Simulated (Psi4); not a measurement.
## Run report: ZnH2O, energy and gradient calculation

The run: energy and gradient calculation of ZnH2O. Method and program: BHLYP/aug-cc-pVDZ, RKS (Psi4 1.11).

The geometry comes from this level: PBE0-D4/def2-TZVP.

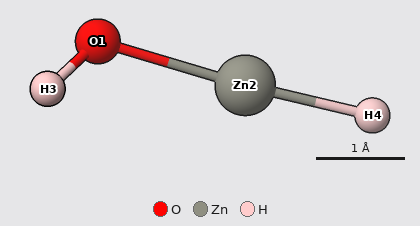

Fig. 1: The structure (ball-and-stick view, seen at a tilt; atoms are numbered from 1 in the order of the input). Sticks mark near contacts. Bond lengths as drawn: H–O 0.96 Å, H–Zn 1.51 Å and O–Zn 1.77 Å.

Input file (h2ozn.json):
```
{
 "schema_name": "qcschema_input",
 "schema_version": 1,
 "molecule": {
  "schema_name": "qcschema_molecule",
  "schema_version": 2,
  "symbols": ["O", "Zn", "H", "H"],
  "geometry": [0.72414305, -1.84493962, 1.03179046, 0.13757206, 1.12117451, -0.41781845, -0.57674441, -3.09990673, 0.94221745, -0.1800909, 3.70991033, -1.59473988],
  "molecular_charge": 0,
  "molecular_multiplicity": 1,
  "fix_symmetry": "c1"
 },
 "driver": "gradient",
 "model": {
  "method": "bhhlyp",
  "basis": "aug-cc-pVDZ"
 },
 "keywords": {
  "puream": true,
  "e_convergence": 1e-09,
  "d_convergence": 1e-08,
  "scf_type": "pk",
  "dft_radial_points": 99,
  "dft_spherical_points": 590,
  "scf_properties": ["WIBERG_LOWDIN_INDICES", "MULLIKEN_CHARGES", "MAYER_INDICES"]
 }
}
```

Command:
```bash
psi4 --qcschema h2ozn.json -n 1 --memory 1600MB
```

What the program printed:
```
Psi4 1.11 release

gradient() will perform analytic gradient computation.

   => Loading Basis Set <=

    Name: AUG-CC-PVDZ
    Role: ORBITAL
    Keyword: BASIS

         ---------------------------------------------------------
                                   SCF
                              RKS Reference
                        1 Threads,   1525 MiB Core
         ---------------------------------------------------------

  ==> Geometry <==

    Molecular point group: c1
    Full point group: C1

    Geometry (in Bohr), charge = 0, multiplicity = 1:

       Center              X                  Y                   Z               Mass
    ------------   -----------------  -----------------  -----------------  -----------------
         O            0.484763227468    -2.367041191894     1.164387995296    15.994914619570
         ZN          -0.101807762532     0.599072938106    -0.285220914704    63.929142010000
         H           -0.816124232532    -3.622008301894     1.074814985296     1.007825032230
         H           -0.419470722532     3.187808758106    -1.462142344704     1.007825032230

  Running in c1 symmetry.

  Rotational constants: A =     25.57908  B =      0.35590  C =      0.35102 [cm^-1]
  Rotational constants: A = 766841.67310  B =  10669.70885  C =  10523.28953 [MHz]
  Nuclear repulsion =   94.584574490738035

  Charge       = 0
  Multiplicity = 1
  Electrons    = 40
  Nalpha       = 20
  Nbeta        = 20

  ==> Algorithm <==

  SCF Algorithm Type is PK.
  DIIS enabled.
  MOM disabled.
  Fractional occupation disabled.
  Guess Type is SAD.
  Energy threshold   = 1.00e-09
  Density threshold  = 1.00e-08
  Integral threshold = 1.00e-12

  ==> Primary Basis <==

  Basis Set: AUG-CC-PVDZ
    Blend: AUG-CC-PVDZ
    Number of shells: 38
    Number of basis functions: 100
    Number of Cartesian functions: 112
    Spherical Harmonics?: true
    Max angular momentum: 3

  ==> DFT Potential <==

   => LibXC <=

    Version 7.1.2

   => Composite Functional: BHANDHLYP <=

    BHandHLYP Hyb-GGA Exchange-Correlation Functional

    Defined through Gaussian implementation.

    Deriv               =              1
    GGA                 =           TRUE
    Meta                =          FALSE

    Exchange Hybrid     =           TRUE
    MP2 Hybrid          =          FALSE

   => Exchange Functionals <=

    0.5000         Becke 88

   => Exact (HF) Exchange <=

    0.5000               HF

   => Correlation Functionals <=

    1.0000   Lee, Yang & Parr

   => LibXC Density Thresholds  <==

    XC_HYB_GGA_XC_BHANDHLYP:  1.00E-15

   => Molecular Quadrature <=

    Radial Scheme          =       TREUTLER
    Pruning Scheme         =           NONE
    Nuclear Scheme         =       TREUTLER

    Blocking Scheme        =         OCTREE
    BS radius alpha        =              1
    Pruning alpha          =              1
    Radial Points          =             99
    Spherical Points       =            590
    Total Points           =         227292
    Total Blocks           =           1715
    Max Points             =            256
    Max Functions          =            100
    Weights Tolerance      =       1.00E-15

  ==> Integral Setup <==

  Using in-core PK algorithm.
   Calculation information:
      Number of atoms:                   4
      Number of AO shells:              38
      Number of primitives:            217
      Number of atomic orbitals:       112
      Number of basis functions:       100

      Integral cutoff                 1.00e-12
      Number of threads:                 1

  Performing in-core PK
  Using 25507550 doubles for integral storage.
  We computed 274795 shell quartets total.
  Whereas there are 274911 unique shell quartets.

  ==> DiskJK: Disk-Based J/K Matrices <==

    J tasked:                  Yes
    K tasked:                  Yes
    wK tasked:                  No
    Memory [MiB]:              762
    Schwarz Cutoff:          1E-12

  Cached 50.0% of DFT collocation blocks in 0.303 [GiB].

  Minimum eigenvalue in the overlap matrix is 6.2865640202E-04.
  Reciprocal condition number of the overlap matrix is 1.0006612854E-04.
    Using symmetric orthogonalization.

  ==> Pre-Iterations <==

  SCF Guess: Superposition of Atomic Densities via on-the-fly atomic UHF (no occupation information).

   -------------------------
    Irrep   Nso     Nmo
   -------------------------
     A        100     100
   -------------------------
    Total     100     100
   -------------------------

  ==> Iterations <==

                        Total Energy        Delta E     RMS |[F,P]|

   @RKS iter SAD: -1852.23716011554643   -1.85224e+03   0.00000e+00
   @RKS iter   1: -1853.48642512162519   -1.24927e+00   3.78525e-02 ADIIS/DIIS
   @RKS iter   2: -1804.56429314812272    4.89221e+01   8.33082e-02 ADIIS/DIIS
   @RKS iter   3: -1855.15449039858618   -5.05902e+01   2.21167e-02 ADIIS/DIIS
   @RKS iter   4: -1855.78099495322158   -6.26505e-01   2.96229e-03 ADIIS/DIIS
   @RKS iter   5: -1855.79146923277517   -1.04743e-02   1.52934e-03 ADIIS/DIIS
   @RKS iter   6: -1855.80012250727759   -8.65327e-03   1.87725e-04 ADIIS/DIIS
   @RKS iter   7: -1855.80020681096516   -8.43037e-05   8.49208e-05 DIIS
   @RKS iter   8: -1855.80021863187267   -1.18209e-05   7.03073e-06 DIIS
   @RKS iter   9: -1855.80021882278857   -1.90916e-07   1.92238e-06 DIIS
   @RKS iter  10: -1855.80021883638619   -1.35976e-08   2.63793e-07 DIIS
   @RKS iter  11: -1855.80021883747713   -1.09094e-09   6.04126e-08 DIIS
   @RKS iter  12: -1855.80021883749987   -2.27374e-11   1.44321e-08 DIIS
   @RKS iter  13: -1855.80021883750533   -5.45697e-12   2.73928e-09 DIIS
  Energy and wave function converged.

  ==> Post-Iterations <==

   Electrons on quadrature grid:
      Ntotal   =   39.9999993906 ; deviation = -6.094e-07

    Orbital Energies [Eh]
    ---------------------

    Doubly Occupied:

       1A   -349.591304     2A    -43.050652     3A    -37.872887
       4A    -37.872515     5A    -37.868684     6A    -19.664514
       7A     -5.160424     8A     -3.481955     9A     -3.481065
      10A     -3.476161    11A     -1.080631    12A     -0.650125
      13A     -0.636115    14A     -0.636095    15A     -0.634671
      16A     -0.634156    17A     -0.509394    18A     -0.399027
      19A     -0.369451    20A     -0.361267

    Virtual:

      21A     -0.008165    22A      0.004051    23A      0.004328
      24A      0.018813    25A      0.045336    26A      0.053327
      27A      0.054472    28A      0.056774    29A      0.090972
      30A      0.156855    31A      0.166385    32A      0.180807
      33A      0.188991    34A      0.190264    35A      0.194624
      36A      0.212199    37A      0.239492    38A      0.251882
      39A      0.255710    40A      0.270722    41A      0.315083
      42A      0.348796    43A      0.385590    44A      0.426956
      45A      0.450754    46A      0.476423    47A      0.495249
      48A      0.559318    49A      0.607604    50A      0.682704
      51A      0.744732    52A      0.800587    53A      0.806249
      54A      0.814333    55A      0.838325    56A      0.935180
      57A      1.005605    58A      1.013165    59A      1.104857
      60A      1.112289    61A      1.261613    62A      1.314404
      63A      1.317700    64A      1.376796    65A      1.395038
      66A      1.507375    67A      1.598562    68A      1.720240
      69A      1.726495    70A      1.727310    71A      1.743265
      72A      1.764618    73A      1.847204    74A      2.012743
      75A      2.032733    76A      2.122696    77A      2.293076
      78A      2.359357    79A      2.462484    80A      2.543115
      81A      2.685597    82A      2.838719    83A      3.462346
      84A      3.475883    85A      3.511107    86A      3.583603
      87A      3.836076    88A      3.942233    89A      3.945220
      90A      3.991614    91A      4.040741    92A      4.057233
      93A      4.374225    94A      6.732257    95A      6.732611
      96A      6.778137    97A      6.786698    98A      7.018315
      99A      7.078238   100A      7.401046

    Final Occupation by Irrep:
              A
    DOCC [    20 ]
    NA   [    20 ]
    NB   [    20 ]

  @RKS Final Energy: -1855.80021883750533

   => Energetics <=

    Nuclear Repulsion Energy =             94.5845744907380350
    One-Electron Energy =               -2776.7048065660451357
    Two-Electron Energy =                 867.5206729138350283
    DFT Exchange-Correlation Energy =     -41.2006596760332684
    Empirical Dispersion Energy =           0.0000000000000000
    VV10 Nonlocal Energy =                  0.0000000000000000
    Total Energy =                      -1855.8002188375055539

Computation Completed

Properties will be evaluated at   0.000000,   0.000000,   0.000000 [a0]

Properties computed using the SCF density matrix

 Multipole Moments:

 ------------------------------------------------------------------------------------
     Multipole            Electronic (a.u.)      Nuclear  (a.u.)        Total (a.u.)
 ------------------------------------------------------------------------------------

 L = 1.  Multiply by 2.5417464519 to convert [e a0] to [Debye]
 Dipole X            :         -0.1101867           -0.4117220           -0.5219087
 Dipole Y            :          1.5369526           -1.3983409            0.1386117
 Dipole Z            :         -0.6633042            0.3711492           -0.2921550
 Magnitude           :                                                    0.6139678

 ------------------------------------------------------------------------------------
  Mulliken Charges: (a.u.)
   Center  Symbol    Alpha    Beta     Spin     Total
       1     O     4.25129  4.25129  0.00000 -0.50258
       2    ZN    14.84591 14.84591  0.00000  0.30818
       3     H     0.47349  0.47349  0.00000  0.05303
       4     H     0.42931  0.42931  0.00000  0.14137

   Total alpha = 20.00000, Total beta = 20.00000, Total charge =  0.00000

  Mayer Bond Indices:

  Irrep: 1 Size: 4 x 4

                 1                   2                   3                   4

    1     0.00000000000000     0.67915598788573     1.10365466831739     0.00695024309544
    2     0.67915598788573     0.00000000000000     0.01433230408484     0.93777606722802
    3     1.10365466831739     0.01433230408484     0.00000000000000     0.00604837057955
    4     0.00695024309544     0.93777606722802     0.00604837057955     0.00000000000000

  Atomic Valences:

 #  #
 Irrep: 1
      1:    1.789760899298555
      2:    1.631264359198585
      3:    1.124035342981781
      4:    0.950774680903016

  Wiberg Bond Indices using Orthogonal Lowdin Orbitals:

  Irrep: 1 Size: 4 x 4

                 1                   2                   3                   4

    1     0.00000000000000     1.58825124275062     1.57230878168636     0.12414392033747
    2     1.58825124275062     0.00000000000000     0.21134553242377     1.11847454362049
    3     1.57230878168636     0.21134553242377     0.00000000000000     0.02169339098518
    4     0.12414392033747     1.11847454362049     0.02169339098518     0.00000000000000

  Atomic Valences:

 #  #
 Irrep: 1
      1:    3.284703944774456
      2:    2.918071318794881
      3:    1.805347705095314
      4:    1.264311854943144

	total time  =         38 seconds =       0.63 minutes

         ------------------------------------------------------------
                                   SCF GRAD
         ------------------------------------------------------------

  ==> Geometry <==

    Molecular point group: c1
    Full point group: C1

    Geometry (in Bohr), charge = 0, multiplicity = 1:

       Center              X                  Y                   Z               Mass
    ------------   -----------------  -----------------  -----------------  -----------------
         O            0.484763227468    -2.367041191894     1.164387995296    15.994914619570
         ZN          -0.101807762532     0.599072938106    -0.285220914704    63.929142010000
         H           -0.816124232532    -3.622008301894     1.074814985296     1.007825032230
         H           -0.419470722532     3.187808758106    -1.462142344704     1.007825032230

  Nuclear repulsion =   94.584574490738035

  ==> Basis Set <==

  Basis Set: AUG-CC-PVDZ
    Blend: AUG-CC-PVDZ
    Number of shells: 38
    Number of basis functions: 100
    Number of Cartesian functions: 112
    Spherical Harmonics?: true
    Max angular momentum: 3

  ==> DirectJKGrad: Integral-Direct SCF Gradients <==

    Gradient:                    1
    J tasked:                  Yes
    K tasked:                  Yes
    wK tasked:                  No
    Integrals threads:           1
    Schwarz Cutoff:          1E-12

  ==> DFT Potential <==

   => LibXC <=

    Version 7.1.2

   => Composite Functional: BHANDHLYP <=

    BHandHLYP Hyb-GGA Exchange-Correlation Functional

    Defined through Gaussian implementation.

    Deriv               =              1
    GGA                 =           TRUE
    Meta                =          FALSE

    Exchange Hybrid     =           TRUE
    MP2 Hybrid          =          FALSE

   => Exchange Functionals <=

    0.5000         Becke 88

   => Exact (HF) Exchange <=

    0.5000               HF

   => Correlation Functionals <=

    1.0000   Lee, Yang & Parr

   => LibXC Density Thresholds  <==

    XC_HYB_GGA_XC_BHANDHLYP:  1.00E-15

   => Molecular Quadrature <=

    Radial Scheme          =       TREUTLER
    Pruning Scheme         =           NONE
    Nuclear Scheme         =       TREUTLER

    Blocking Scheme        =         OCTREE
    BS radius alpha        =              1
    Pruning alpha          =              1
    Radial Points          =             99
    Spherical Points       =            590
    Total Points           =         227292
    Total Blocks           =           1715
    Max Points             =            256
    Max Functions          =            100
    Weights Tolerance      =       1.00E-15

  -Total Gradient:
     Atom            X                  Y                   Z
    ------   -----------------  -----------------  -----------------
       1        0.006285505179     0.006212053682     0.000374144992
       2       -0.000880922018    -0.001325861390     0.000127864192
       3       -0.005778482820    -0.003842370505    -0.001088898199
       4        0.000374574902    -0.001043495623     0.000587064934

	total time  =        123 seconds =       2.05 minutes

    Psi4 run time: 0:02:40.67
```

File result.json:
```
{
 "driver": "gradient",
 "model": {
  "method": "bhhlyp",
  "basis": "aug-cc-pVDZ"
 },
 "success": true,
 "return_result": [0.006285505179400824, 0.006212053681604157, 0.00037414499180914856, -0.000880922017577418, -0.001325861389741858, 0.00012786419188086547, -0.0057784828200468374, -0.003842370505040771, -0.0010888981991997097, 0.0003745749022002094, -0.0010434956233453321, 0.0005870649341613993],
 "properties": {
  "calcinfo_nbasis": 100,
  "calcinfo_nmo": 100,
  "calcinfo_nalpha": 20,
  "calcinfo_nbeta": 20,
  "calcinfo_natom": 4,
  "nuclear_repulsion_energy": 94.58457449073804,
  "return_energy": -1855.8002188375053,
  "return_gradient": [0.006285505179400824, 0.006212053681604157, 0.00037414499180914856, -0.000880922017577418, -0.001325861389741858, 0.00012786419188086547, -0.0057784828200468374, -0.003842370505040771, -0.0010888981991997097, 0.0003745749022002094, -0.0010434956233453321, 0.0005870649341613993],
  "scf_one_electron_energy": -2776.704806566045,
  "scf_two_electron_energy": 867.520672913835,
  "scf_xc_energy": -41.20065967603327,
  "scf_dipole_moment": [-0.521908664252157, 0.13861169310192123, -0.2921550409478233],
  "scf_total_energy": -1855.8002188375053,
  "scf_total_gradient": [0.006285505179400824, 0.006212053681604157, 0.00037414499180914856, -0.000880922017577418, -0.001325861389741858, 0.00012786419188086547, -0.0057784828200468374, -0.003842370505040771, -0.0010888981991997097, 0.0003745749022002094, -0.0010434956233453321, 0.0005870649341613993],
  "scf_iterations": 13
 }
}
```

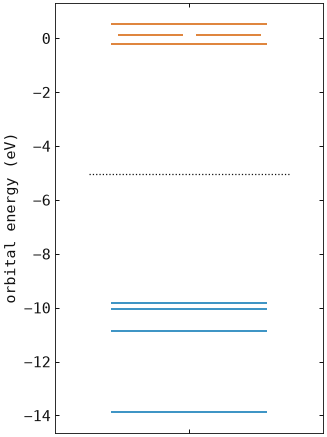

Fig. 2: Orbital energies near the frontier; the dotted line parts filled from empty levels, and levels within 0.02 eV of each other stand side by side. Highest filled −9.83 eV, lowest empty −0.22 eV, 9.61 eV apart.

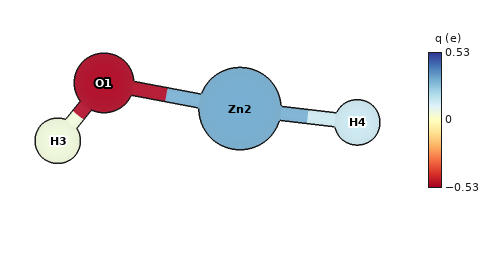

Fig. 3: Mulliken charges, as the colour of each atom (ball-and-stick view, seen on its broad side; atoms are numbered from 1 in the order of the input). By element: O −0.50, Zn +0.31 and H +0.05 to +0.14 e.

Summary:

```tsv
quantity	value
outcome	converged
total energy	−1855.800219 hartree
basis functions	100
largest force	0.455 eV/Å
HOMO	−9.83 eV
LUMO	−0.22 eV
dipole moment	1.56 D
hardware	1 thread of Intel Xeon (Granite Rapids), 64 GiB of memory available, shared host
wall time	2.7 min
peak memory	1.7 GiB
```
